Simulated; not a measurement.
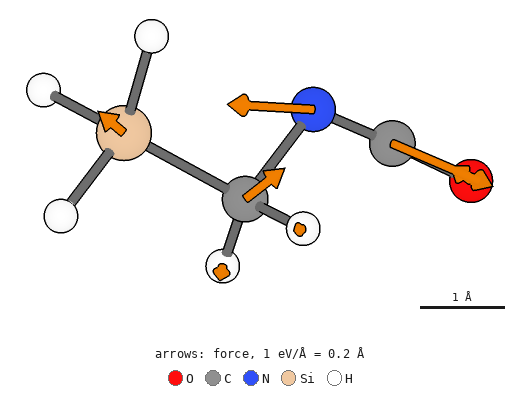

Starting geometry of C₂H₅NOSi with the computed forces as orange arrows. A ball-and-stick model, seen at a tilt.

The run was meant to prepare an end point of a later path (torsion) calculation, from a guessed geometry; whether the relaxed structure still is that end point isn't judged here.

All numbers below come from RKS CAM-B3LYP/def2-SVP.

Input
```yaml
crystal:
  periodic: [false, false, false]
  atoms:
    - { symbol: O, position_ang: [-1.8247, -2.8384, -0.5258] }
    - { symbol: C, position_ang: [-1.4303, -1.8212, -0.059] }
    - { symbol: "N", position_ang: [-1.0039, -0.8412, 0.3956] }
    - { symbol: C, position_ang: [0.1679, -0.2199, -0.4075] }
    - { symbol: Si, position_ang: [0.7287, 1.2985, 0.4345] }
    - { symbol: H, position_ang: [-0.2882, 0.0601, -1.3966] }
    - { symbol: H, position_ang: [0.9531, -0.9302, -0.5364] }
    - { symbol: H, position_ang: [1.3336, 0.9909, 1.7785] }
    - { symbol: H, position_ang: [-0.3568, 2.3225, 0.6615] }
    - { symbol: H, position_ang: [1.8037, 1.9277, -0.342] }
basis:
  gaussian: { orbitals: def2-SVP }
hamiltonian:
  xc: cam_b3lyp
relax:
  f_tol: 0.015
  max_steps: 40
```

Launched with:
```bash
dft run input.yaml --threads 2 --pin off --max-ram 3072MiB --backend cpu --events-out ev --progress --plain --runs-dir out
```

What follows when this structure is relaxed?

Answer. It isn't relaxed: the largest force vector, on C2, is 7.65 eV/Å. The final displacements have little in common with the starting forces (cosine between the two patterns −0.02). The atom that moves furthest after the best rigid fit is O1 (1.28 Å). By element the largest moves are O 1.28 Å, N 0.86 Å, H 0.62 Å, C 0.42 Å, Si 0.16 Å. Among the contacts that change: N3–C4 1.551 → 1.429 Å, C4–Si5 1.825 → 1.903 Å, C4–H7 1.067 → 1.104 Å, C2–N3 1.161 → 1.193 Å. Bond angles that change, for instance: C2–N3–C4 114.4° → 149.7°, H6–C4–H7 111.0° → 106.2°, N3–C4–H6 104.4° → 109.1°. Among other motions, groups turn about N3–C4 by about 100°. Over 27 accepted moves (31 points after the start) the energy falls by 63.6 kJ/mol. The largest force component goes from 6.6 to 0.013 eV/Å. The line search rejected the trial steps at points 8, 10, 13, 18 of the run, counted from 0. The forces were under the threshold at step 9 (counted from 0), but the run went on from there.

Time and hardware: the CAM-B3LYP/def2-SVP relaxation behind this (10 atoms in its input) took 1.8 min (wall time) on 2 threads of Intel Xeon Platinum 8259CL (Skylake/Cascade Lake), with a peak memory of 0.26 GiB. The host was shared with other jobs. The program was a development build.
